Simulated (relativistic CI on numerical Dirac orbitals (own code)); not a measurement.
## Run report: Re⁵⁺, relativistic CI calculation

System: Re⁵⁺.
Method: Dirac-Coulomb-Breit CI, KLI orbitals optimised for each configuration, model QED (radiative potential, 1s self-energy scaled to tabulated hydrogen-like ionisation energies), valence Slater integrals scaled by 0.9, multiplet model of photoemission in the sudden approximation in a parametric crystal field (relativistic CI on numerical Dirac orbitals, in-house).

**Input file**
```
atom Re  Z=75  charge=5  electrons=70
nucleus A=187  rms_radius_fm=5.3698
hamiltonian dirac-coulomb  breit=on  qed=on  c_scale=1
orbitals kli  potential=per-configuration
slater_scale 0.9
correlation none
mixing on
configurations
  [Xe] 4f14 5d2
  [Kr] 4d10 4f14 5s2 5p5 5d2
end
photoemission 5p T=300 lorentz=1.5 gauss=0.6
crystal_field D4h 10Dq=62500 Ds=2090 Dt=710
```

Hardware: 1 CPU thread, shared host.

The program writes its results to a structured record and prints no log; tables and figures of this report are taken from that record.

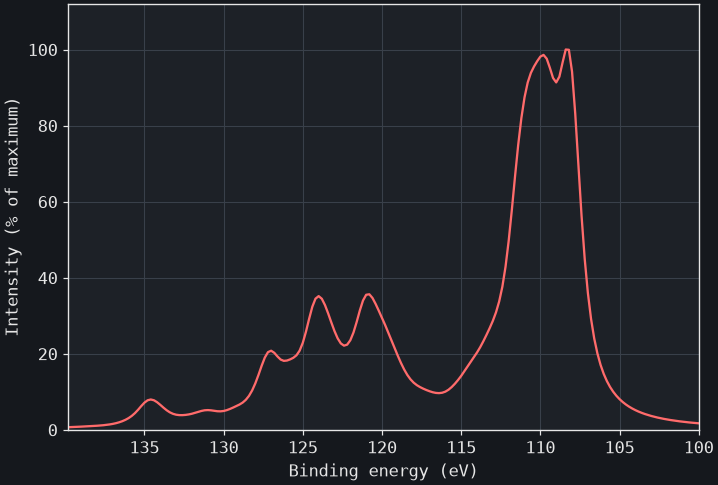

5p photoemission of Re⁵⁺, [Xe] 4f¹⁴ 5d², in a field of D4h symmetry with 10Dq = 62,500, Ds = 2,090, Dt = 710 cm⁻¹. Multiplet model: relativistic Dirac–Coulomb–Breit theory, one configuration a step, Slater integrals scaled by 0.9, 300 K, Voigt broadening (Lorentzian 1.5 eV, Gaussian 0.6 eV full widths), computed with a radial Dirac CI code. The main maxima lie at 108.3 eV (100), 109.8 eV (99), 120.9 eV (36), 124.0 eV (35), 127.0 eV (21) and 134.6 eV (8), heights in % of the largest; the centroid is at 114.7 eV. The ground state has S = 0.98.

**Summary**

```
quantity      value
 outcome  converged
```

**Notes**

To bear in mind: free-ion energies without screening by ligands, so binding energies differ from solids by tens of eV.
